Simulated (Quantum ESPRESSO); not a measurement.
# puckered GeSe, 1 layer, stepped through biaxial strain, part 4 of 8

Aim: how the results for puckered GeSe, 1 layer change with biaxial strain.

Quantum ESPRESSO 7.5; plane-wave DFT, PBE, GBRV ultrasoft pseudopotentials.

So far. Step 2 (Variable-cell relaxation of the reference):  The last row is no step: it is a fresh SCF in the final cell with a new plane-wave basis, -0 meV from the row before. Step 3 (Relaxation with pw.x, -4 %): The relaxation lowers the energy by 12 meV an atom.

### 6. Band structure, -4 %

Bands along a path place the edges.

The input, m0.bands.in:

```
&control
  prefix = 'm0.bands'
  outdir = './out'
  pseudo_dir = './pseudo'
  calculation = 'bands'
/
&system
  ibrav = 0
  nat = 4
  ntyp = 2
  ecutwfc = 40
  ecutrho = 200
  occupations = 'smearing'
  smearing = 'fd'
  degauss = 0.002
  nbnd = 26
/
&electrons
  conv_thr = 1e-07
  mixing_beta = 0.4
  electron_maxstep = 120
  mixing_mode = 'plain'
/
ATOMIC_SPECIES
  Ge  72.6300  ge_pbe_v1.4.uspp.F.UPF
  Se  78.9710  se_pbe_v1.uspp.F.UPF
CELL_PARAMETERS angstrom
  4.11531745056000 0.00000000000000 0.00000000000000
  0.00000000000000 3.81248989920000 0.00000000000000
  0.00000000000000 0.00000000000000 17.59600000000000
ATOMIC_POSITIONS crystal
  Ge  0.030466966100 0.000000000000 0.432447448100
  Se  0.469533033900 0.500000000000 0.422982305800
  Se  0.969533033900 0.000000000000 0.577017694200
  Ge  0.530466966100 0.500000000000 0.567552551900
K_POINTS crystal_b
5
  0.0000000000 0.0000000000 0.0000000000 12
  0.5000000000 0.0000000000 0.0000000000 12
  0.5000000000 0.5000000000 0.0000000000 12
  0.0000000000 0.5000000000 0.0000000000 12
  0.0000000000 0.0000000000 0.0000000000 1
```

On the command line:

```sh
> cp -r out/m0.scf.save out/m0.bands.save
> cp out/m0.scf.xml out/m0.bands.xml
> OMP_NUM_THREADS=1 mpirun -n 4 pw.x -nk 4 -in m0.bands.in > m0.bands.out
```

What it wrote:

```text
[banner, memory and clock lines left out]
Program PWSCF v.7.5 starts

          URL

     Atomic positions and unit cell read from directory:
     ./out/m0.bands.save/

     Message from routine setup:
     using ibrav=0 with symmetry is DISCOURAGED, use correct ibrav instead

     G-vector sticks info

     bravais-lattice index     =            0
     lattice parameter (alat)  =       7.7768  a.u.
     unit-cell volume          =    1863.0418 (a.u.)^3
     number of atoms/cell      =            4
     number of atomic types    =            2
     number of electrons       =        40.00
     number of Kohn-Sham states=           26
     kinetic-energy cutoff     =      40.0000  Ry
     charge density cutoff     =     200.0000  Ry
     Exchange-correlation= SLA  PW   PBE  PBE
                           (   1   4   3   4   0   0   0)

     celldm(1)=   7.776823  celldm(2)=   0.000000  celldm(3)=   0.000000
     celldm(4)=   0.000000  celldm(5)=   0.000000  celldm(6)=   0.000000

     crystal axes: (cart. coord. in units of alat)
               a(1) = (   1.000000   0.000000   0.000000 )
               a(2) = (   0.000000   0.926415   0.000000 )
               a(3) = (   0.000000   0.000000   4.275733 )

     reciprocal axes: (cart. coord. in units 2 pi/alat)
               b(1) = (  1.000000  0.000000  0.000000 )
               b(2) = (  0.000000  1.079430  0.000000 )
               b(3) = (  0.000000  0.000000  0.233878 )

     PseudoPot. # 1 for Ge read from file:
     ./pseudo/ge_pbe_v1.4.uspp.F.UPF
     Pseudo is Ultrasoft + core correction, Zval = 14.0
     Generated by new atomic code, or converted to UPF format
     Using radial grid of  873 points,  6 beta functions with:
                l(1) =   0
                l(2) =   0
                l(3) =   1
                l(4) =   1
                l(5) =   2
                l(6) =   2
     Q(r) pseudized with  8 coefficients,  rinner =    1.400   1.400   1.400
                                                       1.400   1.400

     PseudoPot. # 2 for Se read from file:
     ./pseudo/se_pbe_v1.uspp.F.UPF
     Pseudo is Ultrasoft + core correction, Zval =  6.0
     Generated by new atomic code, or converted to UPF format
     Using radial grid of  877 points,  6 beta functions with:
                l(1) =   0
                l(2) =   0
                l(3) =   1
                l(4) =   1
                l(5) =   2
                l(6) =   2
     Q(r) pseudized with  8 coefficients,  rinner =    1.300   1.300   1.300
                                                       1.300   1.300

     atomic species   valence    mass     pseudopotential
     Ge               14.00    72.63000     Ge( 1.00)
     Se                6.00    78.97100     Se( 1.00)

      4 Sym. Ops. (no inversion) found ( 2 have fractional translation)

   Cartesian axes

     site n.     atom                  positions (alat units)
         1        Ge     tau(   1) = (   0.0304670   0.0000000   1.8490300  )
         2        Se     tau(   2) = (   0.4695330   0.4632073   1.8085595  )
         3        Se     tau(   3) = (   0.9695330   0.0000000   2.4671738  )
         4        Ge     tau(   4) = (   0.5304670   0.4632073   2.4267034  )

     number of k points=    49  Fermi-Dirac smearing, width (Ry)=  0.0020
                       cart. coord. in units 2pi/alat
        k(    1) = (   0.0000000   0.0000000   0.0000000), wk =   0.0408163
        k(    2) = (   0.0416667   0.0000000   0.0000000), wk =   0.0408163
        k(    3) = (   0.0833333   0.0000000   0.0000000), wk =   0.0408163
        k(    4) = (   0.1250000   0.0000000   0.0000000), wk =   0.0408163
        k(    5) = (   0.1666667   0.0000000   0.0000000), wk =   0.0408163
        k(    6) = (   0.2083333   0.0000000   0.0000000), wk =   0.0408163
        k(    7) = (   0.2500000   0.0000000   0.0000000), wk =   0.0408163
        k(    8) = (   0.2916667   0.0000000   0.0000000), wk =   0.0408163
        k(    9) = (   0.3333333   0.0000000   0.0000000), wk =   0.0408163
        k(   10) = (   0.3750000   0.0000000   0.0000000), wk =   0.0408163
        k(   11) = (   0.4166667   0.0000000   0.0000000), wk =   0.0408163
        k(   12) = (   0.4583333   0.0000000   0.0000000), wk =   0.0408163
        k(   13) = (   0.5000000   0.0000000   0.0000000), wk =   0.0408163
        k(   14) = (   0.5000000   0.0449763   0.0000000), wk =   0.0408163
        k(   15) = (   0.5000000   0.0899525   0.0000000), wk =   0.0408163
        k(   16) = (   0.5000000   0.1349288   0.0000000), wk =   0.0408163
        k(   17) = (   0.5000000   0.1799051   0.0000000), wk =   0.0408163
        k(   18) = (   0.5000000   0.2248813   0.0000000), wk =   0.0408163
        k(   19) = (   0.5000000   0.2698576   0.0000000), wk =   0.0408163
        k(   20) = (   0.5000000   0.3148339   0.0000000), wk =   0.0408163
        k(   21) = (   0.5000000   0.3598101   0.0000000), wk =   0.0408163
        k(   22) = (   0.5000000   0.4047864   0.0000000), wk =   0.0408163
        k(   23) = (   0.5000000   0.4497627   0.0000000), wk =   0.0408163
        k(   24) = (   0.5000000   0.4947389   0.0000000), wk =   0.0408163
        k(   25) = (   0.5000000   0.5397152   0.0000000), wk =   0.0408163
        k(   26) = (   0.4583333   0.5397152   0.0000000), wk =   0.0408163
        k(   27) = (   0.4166667   0.5397152   0.0000000), wk =   0.0408163
        k(   28) = (   0.3750000   0.5397152   0.0000000), wk =   0.0408163
        k(   29) = (   0.3333333   0.5397152   0.0000000), wk =   0.0408163
        k(   30) = (   0.2916667   0.5397152   0.0000000), wk =   0.0408163
        k(   31) = (   0.2500000   0.5397152   0.0000000), wk =   0.0408163
        k(   32) = (   0.2083333   0.5397152   0.0000000), wk =   0.0408163
        k(   33) = (   0.1666667   0.5397152   0.0000000), wk =   0.0408163
        k(   34) = (   0.1250000   0.5397152   0.0000000), wk =   0.0408163
        k(   35) = (   0.0833333   0.5397152   0.0000000), wk =   0.0408163
        k(   36) = (   0.0416667   0.5397152   0.0000000), wk =   0.0408163
        k(   37) = (   0.0000000   0.5397152   0.0000000), wk =   0.0408163
        k(   38) = (   0.0000000   0.4947389   0.0000000), wk =   0.0408163
        k(   39) = (   0.0000000   0.4497627   0.0000000), wk =   0.0408163
        k(   40) = (   0.0000000   0.4047864   0.0000000), wk =   0.0408163
        k(   41) = (   0.0000000   0.3598101   0.0000000), wk =   0.0408163
        k(   42) = (   0.0000000   0.3148339   0.0000000), wk =   0.0408163
        k(   43) = (   0.0000000   0.2698576   0.0000000), wk =   0.0408163
        k(   44) = (   0.0000000   0.2248813   0.0000000), wk =   0.0408163
[...]
5.5048   5.5048

          k = 0.5000 0.4947 0.0000 (  7966 PWs)   bands (ev):

   -25.0425 -25.0425 -25.0326 -25.0326 -25.0180 -25.0180 -25.0154 -25.0154
   -25.0042 -25.0042 -13.2129 -13.2129  -8.0652  -8.0652  -5.9115  -5.9115
    -4.5401  -4.5401  -2.5333  -2.5333   2.6676   2.6676   4.1667   4.1667
     5.7011   5.7011

          k = 0.5000 0.5397 0.0000 (  7960 PWs)   bands (ev):

   -25.0426 -25.0426 -25.0326 -25.0326 -25.0180 -25.0180 -25.0154 -25.0154
   -25.0042 -25.0042 -13.2009 -13.2009  -8.0448  -8.0448  -5.9373  -5.9373
    -4.6009  -4.6009  -2.5283  -2.5283   2.6755   2.6755   4.1484   4.1484
     5.7670   5.7670

          k = 0.4583 0.5397 0.0000 (  7970 PWs)   bands (ev):

   -25.0425 -25.0425 -25.0326 -25.0326 -25.0181 -25.0181 -25.0154 -25.0154
   -25.0042 -25.0042 -13.2076 -13.2076  -8.0693  -8.0693  -5.8991  -5.8991
    -4.5608  -4.5608  -2.5302  -2.5302   2.6667   2.6667   4.1651   4.1651
     5.6525   5.6525

          k = 0.4167 0.5397 0.0000 (  7974 PWs)   bands (ev):

   -25.0423 -25.0423 -25.0325 -25.0325 -25.0182 -25.0182 -25.0154 -25.0154
   -25.0042 -25.0042 -13.2273 -13.2273  -8.1373  -8.1373  -5.7876  -5.7876
    -4.4451  -4.4451  -2.5339  -2.5339   2.6395   2.6395   4.2119   4.2119
     5.3372   5.3372

          k = 0.3750 0.5397 0.0000 (  7978 PWs)   bands (ev):

   -25.0420 -25.0420 -25.0325 -25.0325 -25.0184 -25.0184 -25.0154 -25.0154
   -25.0043 -25.0043 -13.2582 -13.2582  -8.2361  -8.2361  -5.6103  -5.6103
    -4.2663  -4.2663  -2.5330  -2.5330   2.5935   2.5935   4.2605   4.2605
     4.9019   4.9019

          k = 0.3333 0.5397 0.0000 (  7974 PWs)   bands (ev):

   -25.0416 -25.0416 -25.0324 -25.0324 -25.0187 -25.0187 -25.0154 -25.0154
   -25.0044 -25.0044 -13.2975 -13.2975  -8.3517  -8.3517  -5.3756  -5.3756
    -4.0447  -4.0447  -2.5146  -2.5146   2.5291   2.5291   4.0999   4.0999
     4.5939   4.5939

          k = 0.2917 0.5397 0.0000 (  7954 PWs)   bands (ev):

   -25.0411 -25.0411 -25.0324 -25.0324 -25.0191 -25.0191 -25.0153 -25.0153
   -25.0046 -25.0046 -13.3421 -13.3421  -8.4720  -8.4720  -5.0909  -5.0909
    -3.8099  -3.8099  -2.4572  -2.4572   2.4467   2.4467   3.5711   3.5711
     4.5381   4.5381

          k = 0.2500 0.5397 0.0000 (  7966 PWs)   bands (ev):

   -25.0405 -25.0405 -25.0323 -25.0323 -25.0196 -25.0196 -25.0153 -25.0153
   -25.0047 -25.0047 -13.3887 -13.3887  -8.5882  -8.5882  -4.7639  -4.7639
    -3.5999  -3.5999  -2.3294  -2.3294   2.3338   2.3338   2.9815   2.9815
     4.3023   4.3023

          k = 0.2083 0.5397 0.0000 (  7966 PWs)   bands (ev):

   -25.0399 -25.0399 -25.0323 -25.0323 -25.0200 -25.0200 -25.0152 -25.0152
   -25.0048 -25.0048 -13.4340 -13.4340  -8.6939  -8.6939  -4.4045  -4.4045
    -3.4455  -3.4455  -2.1073  -2.1073   2.0851   2.0851   2.5237   2.5237
     3.8303   3.8303

          k = 0.1667 0.5397 0.0000 (  7976 PWs)   bands (ev):

   -25.0394 -25.0394 -25.0323 -25.0323 -25.0205 -25.0205 -25.0151 -25.0151
   -25.0049 -25.0049 -13.4752 -13.4752  -8.7849  -8.7849  -4.0313  -4.0313
    -3.3405  -3.3405  -1.8023  -1.8023   1.5950   1.5950   2.3426   2.3426
     3.2634   3.2634

          k = 0.1250 0.5397 0.0000 (  7960 PWs)   bands (ev):

   -25.0389 -25.0389 -25.0323 -25.0323 -25.0209 -25.0209 -25.0150 -25.0150
   -25.0050 -25.0050 -13.5098 -13.5098  -8.8582  -8.8582  -3.6952  -3.6952
    -3.2275  -3.2275  -1.4653  -1.4653   1.0977   1.0977   2.2429   2.2429
     2.6847   2.6847

          k = 0.0833 0.5397 0.0000 (  7950 PWs)   bands (ev):

   -25.0386 -25.0386 -25.0324 -25.0324 -25.0212 -25.0212 -25.0149 -25.0149
   -25.0050 -25.0050 -13.5358 -13.5358  -8.9117  -8.9117  -3.5061  -3.5061
    -3.0032  -3.0032  -1.1861  -1.1861   0.7509   0.7509   1.9985   1.9985
     2.2907   2.2907

          k = 0.0417 0.5397 0.0000 (  7962 PWs)   bands (ev):

   -25.0383 -25.0383 -25.0324 -25.0324 -25.0213 -25.0213 -25.0149 -25.0149
   -25.0051 -25.0051 -13.5520 -13.5520  -8.9443  -8.9443  -3.4482  -3.4482
    -2.7303  -2.7303  -1.0755  -1.0755   0.7021   0.7021   1.4950   1.4950
     2.2211   2.2211

          k = 0.0000 0.5397 0.0000 (  7986 PWs)   bands (ev):

   -25.0382 -25.0382 -25.0324 -25.0324 -25.0214 -25.0214 -25.0149 -25.0149
   -25.0051 -25.0051 -13.5575 -13.5575  -8.9552  -8.9552  -3.4359  -3.4359
    -2.6044  -2.6044  -1.0808  -1.0808   0.8759   0.8759   1.1419   1.1419
     2.2066   2.2066

          k = 0.0000 0.4947 0.0000 (  7966 PWs)   bands (ev):

   -25.0384 -25.0380 -25.0329 -25.0319 -25.0219 -25.0209 -25.0151 -25.0146
   -25.0056 -25.0047 -13.7002 -13.4400  -9.0483  -8.7971  -3.6390  -3.2532
    -2.7874  -2.4593  -1.3472  -0.8168   0.6087   1.0424   1.1953   1.3455
     1.9777   2.4815

          k = 0.0000 0.4498 0.0000 (  7958 PWs)   bands (ev):

   -25.0387 -25.0377 -25.0334 -25.0315 -25.0224 -25.0205 -25.0152 -25.0143
   -25.0063 -25.0044 -13.8586 -13.3550  -9.0693  -8.5844  -3.8431  -3.1397
    -2.9650  -2.3720  -1.5650  -0.6528   0.4988   1.0621   1.4153   1.6635
     1.8856   2.7806

          k = 0.0000 0.4048 0.0000 (  7934 PWs)   bands (ev):

   -25.0391 -25.0372 -25.0337 -25.0313 -25.0229 -25.0201 -25.0153 -25.0140
   -25.0071 -25.0042 -14.0237 -13.3060  -9.0169  -8.3294  -4.0358  -3.2521
    -2.9963  -2.3495  -1.6980  -0.6927   0.6444   1.2094   1.3806   2.0189
     2.1325   3.0924

          k = 0.0000 0.3598 0.0000 (  7936 PWs)   bands (ev):

   -25.0398 -25.0367 -25.0337 -25.0312 -25.0234 -25.0197 -25.0153 -25.0136
   -25.0079 -25.0041 -14.1875 -13.2913  -8.8966  -8.0451  -4.2078  -3.4490
    -3.0284  -2.3827  -1.7324  -0.8747   0.9765   1.2651   1.4756   2.3747
     2.5565   3.4064

          k = 0.0000 0.3148 0.0000 (  7908 PWs)   bands (ev):

   -25.0407 -25.0361 -25.0335 -25.0314 -25.0239 -25.0194 -25.0153 -25.0131
   -25.0087 -25.0041 -14.3433 -13.3045  -8.7204  -7.7460  -4.3510  -3.6384
    -3.1228  -2.4526  -1.6964  -1.1017   1.1696   1.3911   1.8387   2.7443
     3.0141   3.7118

          k = 0.0000 0.2699 0.0000 (  7899 PWs)   bands (ev):

   -25.0418 -25.0354 -25.0331 -25.0316 -25.0244 -25.0192 -25.0152 -25.0126
   -25.0095 -25.0042 -14.4862 -13.3370  -8.5052  -7.4481  -4.4578  -3.8081
    -3.2454  -2.5391  -1.6352  -1.3347   1.1102   1.8430   2.2695   3.0885
     3.4796   3.9454

          k = 0.0000 0.2249 0.0000 (  7933 PWs)   bands (ev):

   -25.0428 -25.0347 -25.0326 -25.0320 -25.0249 -25.0190 -25.0150 -25.0120
   -25.0102 -25.0043 -14.6123 -13.3797  -8.2704  -7.1692  -4.5211  -3.9532
    -3.3680  -2.6252  -1.5794  -1.5606   1.0856   2.3107   2.7351   3.3337
     3.7554   3.9316

          k = 0.0000 0.1799 0.0000 (  7979 PWs)   bands (ev):

   -25.0438 -25.0341 -25.0325 -25.0322 -25.0253 -25.0189 -25.0148 -25.0115
   -25.0109 -25.0044 -14.7188 -13.4247  -8.0370  -6.9277  -4.5370  -4.0710
    -3.4750  -2.6983  -1.7745  -1.5410   1.0871   2.7735   3.1970   3.3631
     3.5988   4.3181

          k = 0.0000 0.1349 0.0000 (  7969 PWs)   bands (ev):

   -25.0447 -25.0336 -25.0329 -25.0318 -25.0257 -25.0188 -25.0145 -25.0115
   -25.0111 -25.0045 -14.8035 -13.4656  -7.8263  -6.7384  -4.5093  -4.1607
    -3.5590  -2.7486  -1.9722  -1.5205   1.1031   3.1682   3.1971   3.4711
     3.6146   4.2733

          k = 0.0000 0.0900 0.0000 (  7985 PWs)   bands (ev):

   -25.0454 -25.0333 -25.0331 -25.0315 -25.0259 -25.0187 -25.0143 -25.0120
   -25.0107 -25.0046 -14.8649 -13.4979  -7.6583  -6.6080  -4.4551  -4.2228
    -3.6176  -2.7705  -2.1455  -1.5126   1.1225   2.9138   3.3853   3.5224
     3.9338   4.1931

          k = 0.0000 0.0450 0.0000 (  7987 PWs)   bands (ev):

   -25.0458 -25.0335 -25.0328 -25.0313 -25.0261 -25.0186 -25.0141 -25.0123
   -25.0105 -25.0047 -14.9022 -13.5185  -7.5500  -6.5339  -4.4031  -4.2589
    -3.6515  -2.7674  -2.2753  -1.5112   1.1370   2.7261   3.3330   3.6901
     4.1448   4.1578

          k = 0.0000 0.0000 0.0000 (  7971 PWs)   bands (ev):

   -25.0459 -25.0336 -25.0327 -25.0312 -25.0262 -25.0186 -25.0141 -25.0124
   -25.0104 -25.0047 -14.9146 -13.5255  -7.5125  -6.5101  -4.3818  -4.2707
    -3.6624  -2.7602  -2.3268  -1.5114   1.1423   2.6587   3.3155   3.7323
     4.1288   4.2465

     XML data file, pseudopotentials, collected wavefunctions

                                        0.00s GPU  (     655 calls)
```

The job ended after 61 s (4 MPI ranks of Arm Neoverse V1, shared host; peak memory 0.4 GiB).

Numbers from this step:

| Quantity | Value |
| --- | --- |
| valence top, on the run's zero | 0.06272 eV |
| conduction bottom, on the run's zero | 0.4988 eV |
| gap by band count | 0.4361 eV |

Band numbers count within the set of bands kept for display. Electronic bands along the path, in eV, zero at the highest filled level of the SCF mesh; v1 is the highest filled band, c1 the lowest empty one:

```
point     v4     v3     v2     v1    c1    c2    c3    c4
    Γ  -3.62  -2.72  -2.28  -1.47  1.19  2.70  3.36  3.77
    X  -2.16  -2.16  -0.41  -0.41  1.45  1.45  1.75  1.75
    S  -4.56  -4.56  -2.49  -2.49  2.72  2.72  4.19  4.19
    Y  -2.56  -2.56  -1.04  -1.04  0.92  0.92  1.18  1.18
    Γ  -3.62  -2.72  -2.28  -1.47  1.19  2.70  3.36  3.77
```

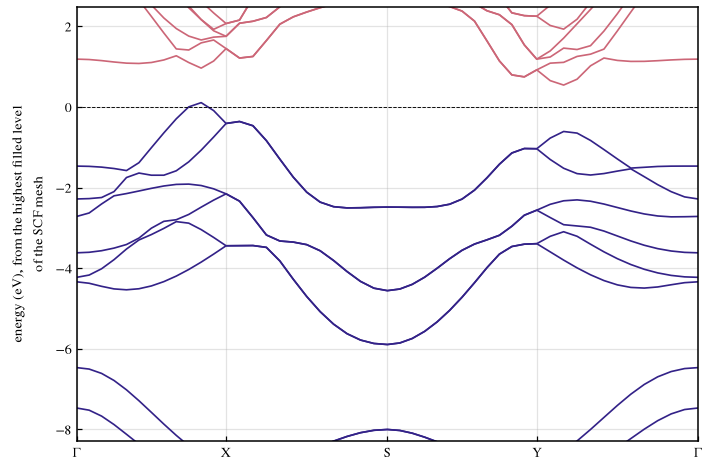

Electronic bands along the path; lines of filled and empty bands in two colours.

Along this path the valence top lies near X and the conduction bottom near Y.

[end of part 4 of 8]

[Logs are printed without paths, hosts, clocks, repeated set-up lines and the standing remarks that a program may print on its own settings, such as how far it seeks lower states.]

[Hosts, paths, dates, database ids (printed as entryN), source tags and the programs' standing remarks are cut or masked in the printed files.]

[Maps of the electrostatic potential energy from the unnamed code leave out the sawtooth potential of an applied field or a dipole correction, so their vacuum need not be flat; planar profiles and work functions include it.]
